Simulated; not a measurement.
# Geometry relaxation, with input and output: C$_{7}$H$_{10}$Ge (charge +1) (part 2 of 2)

C$_{7}$H$_{10}$Ge, charge +1, multiplicity 2; UKS PBE0-D4/def2-SVP. The geometry: PBE0-D4/def2-SVP start.

Geometry of the input (Å):
```
Ge 1.1600  1.4153  0.8252
H  1.1606  1.4095  2.3689
H  2.6169  1.4291  0.3145
C  0.2161  2.9940  0.1656
H  0.7015  3.9156  0.5188
H  -0.8256  2.9856  0.5184
H  0.2104  2.9981  -0.9343
C  0.2857  -0.2105  0.1992
C  0.5806  -0.7427  -1.0636
C  -0.0689  -1.8855  -1.5283
C  -1.0242  -2.5166  -0.7326
C  -1.3250  -2.0029  0.5281
C  -0.6733  -0.8595  0.9888
H  1.3316  -0.2610  -1.6978
H  0.1729  -2.2874  -2.5158
H  -1.5327  -3.4141  -1.0941
H  -2.0706  -2.4972  1.1565
H  -0.9158  -0.4700  1.9824
```

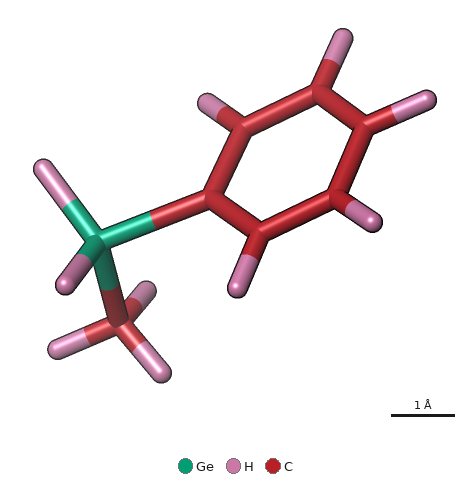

Figure 1. The geometry at step 4 of the log (stick view, seen at a tilt).

## The program's output, continued
```
relax step   8: F+E_penalty+E_count = -63903.57737473 eV  Δ(F+E_penalty+E_count) = -4.234e-4 eV  max|allowed force component| = 1.865e-2 eV/Å  Δτ_max = 0.0118 Å  (21 SCF iters, accepted)
Total energy: -63903.57740954 eV, -2348.4131544003 hartree
Atom 0 at     1.233657     1.385161     0.864179 Å, force    -0.000370     0.004617    -0.001313 eV/Å
Atom 1 at     1.193366     1.293380     2.391239 Å, force     0.002012    -0.000965    -0.004426 eV/Å
Atom 2 at     2.639121     1.310131     0.261930 Å, force    -0.004913     0.001667     0.001201 eV/Å
Atom 3 at     0.223536     2.937118     0.181306 Å, force     0.002937    -0.010204     0.003452 eV/Å
Atom 4 at     0.768449     3.818892     0.554489 Å, force    -0.000693     0.004536    -0.000554 eV/Å
Atom 5 at    -0.800390     2.934258     0.576038 Å, force    -0.000953     0.000989     0.003624 eV/Å
Atom 6 at     0.214610     2.939561    -0.916142 Å, force     0.003625     0.000354    -0.000034 eV/Å
Atom 7 at     0.185351    -0.123156     0.141514 Å, force     0.003827     0.005158     0.001498 eV/Å
Atom 8 at     0.490419    -0.645391    -1.152682 Å, force     0.010956     0.008863    -0.012833 eV/Å
Atom 9 at    -0.013246    -1.869641    -1.529219 Å, force     0.000119    -0.010106    -0.001668 eV/Å
Atom 10 at    -0.926302    -2.534477    -0.676112 Å, force    -0.004877    -0.007609    -0.001596 eV/Å
Atom 11 at    -1.315304    -1.977194     0.566505 Å, force    -0.003282    -0.011525     0.000762 eV/Å
Atom 12 at    -0.813546    -0.752357     0.944084 Å, force    -0.007362     0.003684     0.010948 eV/Å
Atom 13 at     1.174670    -0.104247    -1.813159 Å, force    -0.014364    -0.017436     0.004231 eV/Å
Atom 14 at     0.267117    -2.323540    -2.482588 Å, force     0.008031     0.015873     0.002333 eV/Å
Atom 15 at    -1.376146    -3.476811    -1.003667 Å, force     0.005120     0.011581     0.003442 eV/Å
Atom 16 at    -2.020618    -2.515697     1.203727 Å, force     0.001865     0.016023     0.009580 eV/Å
Atom 17 at    -1.124742    -0.296000     1.888547 Å, force    -0.001676    -0.015499    -0.018646 eV/Å
Dipole moment:    -0.428358    -0.600387    -0.301853 e Å
Checks for a lower state left out: stability, starts, cluster_reference, orbital_swaps, neighbouring_geometries, increment
```

## Trajectory as extended XYZ (Å, eV, eV/Å), 8 frames, from step=1 to step=8
```
18
Properties=species:S:1:pos:R:3:forces:R:3 step=1 energy=-63903.39668
Ge    1.1600    1.4153    0.8252    0.6908   0.3031   0.5893
H     1.1606    1.4095    2.3689   -0.1709  -0.1137  -0.1348
H     2.6169    1.4291    0.3145   -0.1646  -0.1135  -0.1525
C     0.2161    2.9940    0.1656   -0.5510   0.2392  -0.4264
H     0.7015    3.9156    0.5188    0.1891  -0.1756   0.1314
H    -0.8256    2.9856    0.5184    0.0380  -0.0559   0.0624
H     0.2104    2.9981   -0.9343    0.0625  -0.0413   0.0170
C     0.2857   -0.2105    0.1992    0.4549   0.9236   0.3682
C     0.5806   -0.7427   -1.0636   -0.0189  -1.1973  -1.7267
C    -0.0689   -1.8855   -1.5283    1.3025   1.1389  -0.6409
C    -1.0242   -2.5166   -0.7326   -0.3020  -0.6103  -0.2873
C    -1.3250   -2.0029    0.5281   -0.0254   1.0572   1.5877
C    -0.6733   -0.8595    0.9888   -1.4482  -1.3029   0.6479
H     1.3316   -0.2610   -1.6978   -0.0397  -0.0377  -0.0027
H     0.1729   -2.2874   -2.5158    0.0019   0.0166   0.0296
H    -1.5327   -3.4141   -1.0941   -0.0252  -0.0155  -0.0183
H    -2.0706   -2.4972    1.1565    0.0260   0.0195  -0.0065
H    -0.9158   -0.4700    1.9824   -0.0198  -0.0345  -0.0373
18
Properties=species:S:1:pos:R:3:forces:R:3 step=2 energy=-63903.54076
Ge    1.1893    1.4217    0.8532    0.2294  -0.0377   0.1061
H     1.1051    1.3572    2.3896    0.0760   0.0411  -0.1320
H     2.6074    1.3759    0.2469   -0.1103   0.0330   0.1238
C     0.1923    2.9579    0.1456   -0.1360   0.1051  -0.0719
H     0.7190    3.8488    0.5212   -0.0225  -0.0012  -0.0166
H    -0.8421    2.9509    0.5186    0.0657  -0.0116   0.0091
H     0.1978    2.9584   -0.9539    0.0383  -0.0256   0.0589
C     0.2863   -0.1856    0.2033    0.1730   0.2269   0.1514
C     0.5902   -0.7184   -1.0837   -0.1293  -0.3901  -0.5163
C    -0.0425   -1.8559   -1.5387    0.3981   0.3387  -0.1297
C    -1.0050   -2.4900   -0.7216   -0.1073  -0.1743  -0.1005
C    -1.3234   -1.9768    0.5567    0.0443   0.3159   0.4622
C    -0.6898   -0.8387    1.0093   -0.4958  -0.4265   0.0664
H     1.3372   -0.2336   -1.7184   -0.0117   0.0547   0.0390
H     0.1981   -2.2620   -2.5240   -0.0285  -0.0498   0.0237
H    -1.5162   -3.3856   -1.0859   -0.0159  -0.0036  -0.0087
H    -2.0669   -2.4769    1.1818    0.0095  -0.0478  -0.0416
H    -0.9367   -0.4473    1.9999    0.0228   0.0528  -0.0234
18
Properties=species:S:1:pos:R:3:forces:R:3 step=3 energy=-63903.56150
Ge    1.2100    1.4188    0.8633    0.1080  -0.0386   0.0470
H     1.1460    1.3667    2.3939    0.0236   0.0084  -0.0195
H     2.6277    1.3816    0.2751   -0.0298   0.0080   0.0318
C     0.1934    2.9459    0.1473   -0.0484  -0.0116  -0.0278
H     0.7121    3.8468    0.5104   -0.0068  -0.0151  -0.0055
H    -0.8370    2.9280    0.5273    0.0226   0.0059  -0.0100
H     0.2006    2.9278   -0.9508   -0.0017   0.0067   0.0215
C     0.2805   -0.1800    0.2025   -0.0741   0.0300  -0.0418
C     0.5730   -0.7053   -1.1019   -0.0269  -0.0092   0.0113
C    -0.0365   -1.8531   -1.5451    0.0070  -0.0026   0.0403
C    -0.9989   -2.4924   -0.7194    0.0284  -0.0145   0.0205
C    -1.3282   -1.9759    0.5634    0.0352  -0.0016  -0.0175
C    -0.7183   -0.8273    1.0036   -0.0019  -0.0062  -0.0324
H     1.3085   -0.2060   -1.7386   -0.0034   0.0443   0.0314
H     0.2095   -2.2709   -2.5238   -0.0323  -0.0301   0.0073
H    -1.5043   -3.3926   -1.0815   -0.0140   0.0086  -0.0070
H    -2.0633   -2.4889    1.1876   -0.0059  -0.0287  -0.0367
H    -0.9747   -0.4232    1.9866    0.0206   0.0462  -0.0129
18
Properties=species:S:1:pos:R:3:forces:R:3 step=4 energy=-63903.56698
Ge    1.2337    1.4100    0.8756   -0.0242  -0.0288  -0.0147
H     1.1813    1.3623    2.4038   -0.0102  -0.0099   0.0155
H     2.6496    1.3754    0.2941    0.0035  -0.0109  -0.0208
C     0.1947    2.9212    0.1488    0.0056   0.0015   0.0048
H     0.7071    3.8286    0.5037    0.0020   0.0077   0.0017
H    -0.8331    2.8971    0.5332   -0.0010   0.0013  -0.0062
H     0.1994    2.8952   -0.9485   -0.0071   0.0027   0.0003
C     0.2559   -0.1545    0.1897    0.0113  -0.2524  -0.0156
C     0.5537   -0.6848   -1.1139   -0.0362   0.2065   0.1238
C    -0.0294   -1.8506   -1.5428   -0.1140  -0.1279   0.1001
C    -0.9814   -2.4991   -0.7100    0.0232   0.1194   0.0334
C    -1.3251   -1.9730    0.5666    0.0459  -0.1199  -0.1676
C    -0.7418   -0.8062    0.9924    0.0774   0.2213  -0.0671
H     1.2742   -0.1683   -1.7544   -0.0111   0.0098   0.0058
H     0.2160   -2.2750   -2.5188    0.0127  -0.0170   0.0109
H    -1.4851   -3.4007   -1.0716    0.0082   0.0011   0.0053
H    -2.0581   -2.4929    1.1874    0.0152  -0.0153   0.0024
H    -1.0116   -0.3847    1.9648   -0.0013   0.0107  -0.0119
18
Properties=species:S:1:pos:R:3:forces:R:3 step=5 energy=-63903.57124
Ge    1.2493    1.3994    0.8827   -0.0421  -0.0084  -0.0150
H     1.2010    1.3504    2.4100   -0.0143  -0.0121   0.0222
H     2.6620    1.3626    0.2988    0.0213  -0.0111  -0.0315
C     0.1980    2.9041    0.1527    0.0186  -0.0119   0.0127
H     0.7085    3.8140    0.5040    0.0136   0.0139   0.0106
H    -0.8280    2.8776    0.5405   -0.0133  -0.0011  -0.0003
H     0.1989    2.8764   -0.9442   -0.0051  -0.0018  -0.0108
C     0.2466   -0.1453    0.1841   -0.1545  -0.2109  -0.1152
C     0.5313   -0.6628   -1.1253    0.0718   0.1638   0.1586
C    -0.0264   -1.8477   -1.5398   -0.1266  -0.1170   0.0829
C    -0.9683   -2.5025   -0.7026    0.0551   0.1236   0.0528
C    -1.3234   -1.9681    0.5659    0.0251  -0.1062  -0.1705
C    -0.7658   -0.7820    0.9771    0.1614   0.1754   0.0130
H     1.2402   -0.1335   -1.7690   -0.0194  -0.0219  -0.0143
H     0.2286   -2.2840   -2.5082    0.0140   0.0213  -0.0022
H    -1.4600   -3.4135   -1.0573    0.0137   0.0049   0.0082
H    -2.0464   -2.4985    1.1898    0.0010   0.0214   0.0147
H    -1.0460   -0.3464    1.9408   -0.0204  -0.0219  -0.0159
18
Properties=species:S:1:pos:R:3:forces:R:3 step=6 energy=-63903.57323
Ge    1.2379    1.3952    0.8721   -0.0434  -0.0321  -0.0288
H     1.1906    1.3220    2.3993    0.0048  -0.0027   0.0099
H     2.6457    1.3331    0.2758    0.0142   0.0012  -0.0030
C     0.2158    2.9318    0.1690    0.0141  -0.0552   0.0113
H     0.7484    3.8233    0.5342    0.0120   0.0198   0.0082
H    -0.8093    2.9215    0.5593   -0.0174   0.0023   0.0078
H     0.2118    2.9220   -0.9280    0.0018   0.0013  -0.0163
C     0.2192   -0.1428    0.1655   -0.0332  -0.0157  -0.0166
C     0.5167   -0.6622   -1.1361   -0.0523   0.1452   0.0556
C    -0.0136   -1.8666   -1.5313   -0.0890  -0.0784   0.0118
C    -0.9413   -2.5260   -0.6861    0.0677   0.0267   0.0411
C    -1.3132   -1.9818    0.5699   -0.0230  -0.0706  -0.0829
C    -0.7846   -0.7763    0.9655    0.0225   0.1432  -0.0611
H     1.1886   -0.1098   -1.7999    0.0383  -0.0538   0.0259
H     0.2410   -2.3055   -2.4984    0.0332   0.0069  -0.0020
H    -1.4146   -3.4508   -1.0290   -0.0022   0.0025  -0.0030
H    -2.0374   -2.5120    1.1923    0.0095   0.0105   0.0306
H    -1.1016   -0.3152    1.9057    0.0424  -0.0510   0.0115
18
Properties=species:S:1:pos:R:3:forces:R:3 step=7 energy=-63903.57695
Ge    1.2354    1.3863    0.8668   -0.0122   0.0057  -0.0047
H     1.1900    1.3040    2.3944    0.0090  -0.0095  -0.0075
H     2.6417    1.3168    0.2653   -0.0066  -0.0048   0.0072
C     0.2232    2.9349    0.1782   -0.0058  -0.0208  -0.0066
H     0.7643    3.8197    0.5488    0.0082   0.0071   0.0054
H    -0.8013    2.9302    0.5709   -0.0069   0.0011   0.0077
H     0.2155    2.9335   -0.9192    0.0047   0.0017  -0.0059
C     0.1916   -0.1271    0.1469    0.0032   0.0146   0.0053
C     0.4940   -0.6472   -1.1491    0.0199   0.0121  -0.0259
C    -0.0150   -1.8681   -1.5300    0.0010  -0.0014  -0.0117
C    -0.9300   -2.5326   -0.6789    0.0006  -0.0046   0.0004
C    -1.3150   -1.9787    0.5665   -0.0100   0.0009   0.0093
C    -0.8080   -0.7571    0.9487   -0.0133   0.0027   0.0224
H     1.1788   -0.1039   -1.8081   -0.0246  -0.0360   0.0091
H     0.2593   -2.3198   -2.4862    0.0192   0.0239   0.0034
H    -1.3845   -3.4717   -1.0098    0.0080   0.0168   0.0052
H    -2.0235   -2.5177    1.1998    0.0060   0.0237   0.0212
H    -1.1164   -0.3014    1.8950   -0.0004  -0.0330  -0.0343
18
Properties=species:S:1:pos:R:3:forces:R:3 step=8 energy=-63903.57738
Ge    1.2337    1.3852    0.8642   -0.0004   0.0046  -0.0013
H     1.1934    1.2934    2.3912    0.0020  -0.0010  -0.0044
H     2.6391    1.3101    0.2619   -0.0049   0.0017   0.0012
C     0.2235    2.9371    0.1813    0.0029  -0.0102   0.0035
H     0.7684    3.8189    0.5545   -0.0007   0.0045  -0.0006
H    -0.8004    2.9343    0.5760   -0.0010   0.0010   0.0036
H     0.2146    2.9396   -0.9161    0.0036   0.0004   0.0000
C     0.1854   -0.1232    0.1415    0.0038   0.0052   0.0015
C     0.4904   -0.6454   -1.1527    0.0110   0.0089  -0.0128
C    -0.0132   -1.8696   -1.5292    0.0001  -0.0101  -0.0017
C    -0.9263   -2.5345   -0.6761   -0.0049  -0.0076  -0.0016
C    -1.3153   -1.9772    0.5665   -0.0033  -0.0115   0.0008
C    -0.8135   -0.7524    0.9441   -0.0074   0.0037   0.0109
H     1.1747   -0.1042   -1.8132   -0.0144  -0.0174   0.0042
H     0.2671   -2.3235   -2.4826    0.0080   0.0159   0.0023
H    -1.3761   -3.4768   -1.0037    0.0051   0.0116   0.0034
H    -2.0206   -2.5157    1.2037    0.0019   0.0160   0.0096
H    -1.1247   -0.2960    1.8885   -0.0017  -0.0155  -0.0186
```

## Results in brief

```csv
quantity,value
outcome,converged
total energy,−63903.5774 eV
mean-field energy,−63903.1800 eV
dispersion energy,−0.3974 eV
⟨S²⟩,0.766
HOMO (either spin),−12.63 eV
LUMO (either spin),−10.14 eV
largest force (length of the vector) at the end,0.024 eV/Å
hardware,"2 CPU threads and a GPU, shared host"
wall time,20 s (CPU time 23 s)
peak memory,0.97 GiB
```

Hardware used: one NVIDIA H100 GPU, with 2 threads of AMD EPYC 7R13. The machine and GPU were shared, and the program was a development build.
